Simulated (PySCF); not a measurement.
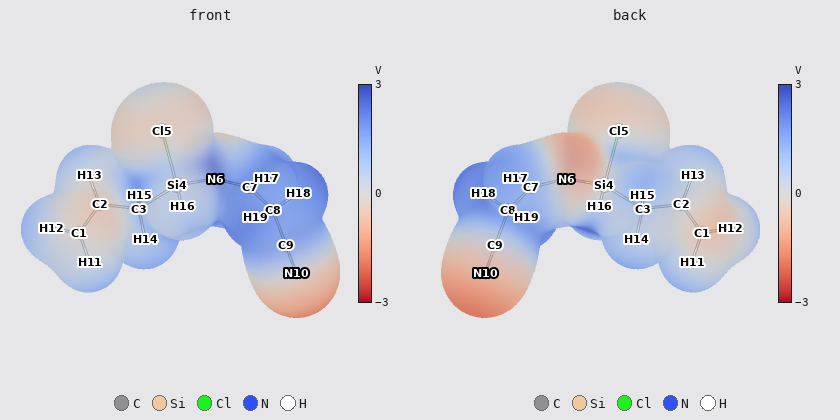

*C₆H₉ClN₂Si. The molecular electrostatic potential painted on the density surface at 0.004 e/bohr³, seen from the front and from behind; the colour scale runs from red (negative) to blue (positive).*

Geometry: GFN2-xTB.

Computed with PBE0/pcSseg-1, SCF density, gas phase, non-relativistic (PySCF).

Input

```
{"job": {"kind": "nmr", "xc": "PBE0", "basis": "pcSseg-1"}, "charge": 0, "multiplicity": 1}
C     -3.417585    -1.049225    -1.190106
C     -2.904100    -0.194604    -0.324317
C     -1.571095     0.454849    -0.458847
Si    -0.353630    -0.192090     0.856514
Cl    -1.152954    -0.107970     2.706070
N      0.880842     1.001770     0.914124
C      2.115648     1.089218     0.785377
C      3.079001    -0.037888     0.497515
C      3.712926     0.186053    -0.776941
N      4.201013     0.376056    -1.792252
H     -2.893408    -1.327425    -2.090160
H     -4.385005    -1.498185    -1.043906
H     -3.451608     0.065085     0.572296
H     -1.171202     0.280539    -1.457711
H     -1.679732     1.533506    -0.329886
H     -0.006347    -1.593985     0.603321
H      2.580215     2.071903     0.878034
H      3.853479    -0.053497     1.270465
H      2.553737    -0.994859     0.479098
```

Launched as:

```sh
OMP_NUM_THREADS=1 python probes_run.py task.json out
```

### Describe the electrostatic potential map.

The most negative region (about −1.8 V) lies over N10, the most positive (about +2.3 V) over Si4 and H18. Cl5 shows a σ-hole: about +0.3 V at the tip opposite its bond, against about −0.3 V on its flanks. N10 is a likely acceptor of a hydrogen bond.

Cost: the PBE0/pcSseg-1 NMR shielding run behind this (19 atoms in its input) took 3 min of wall time on one thread of Intel Xeon at 2.5 GHz, with a peak memory of 1.1 GiB. The host was shared with other jobs.
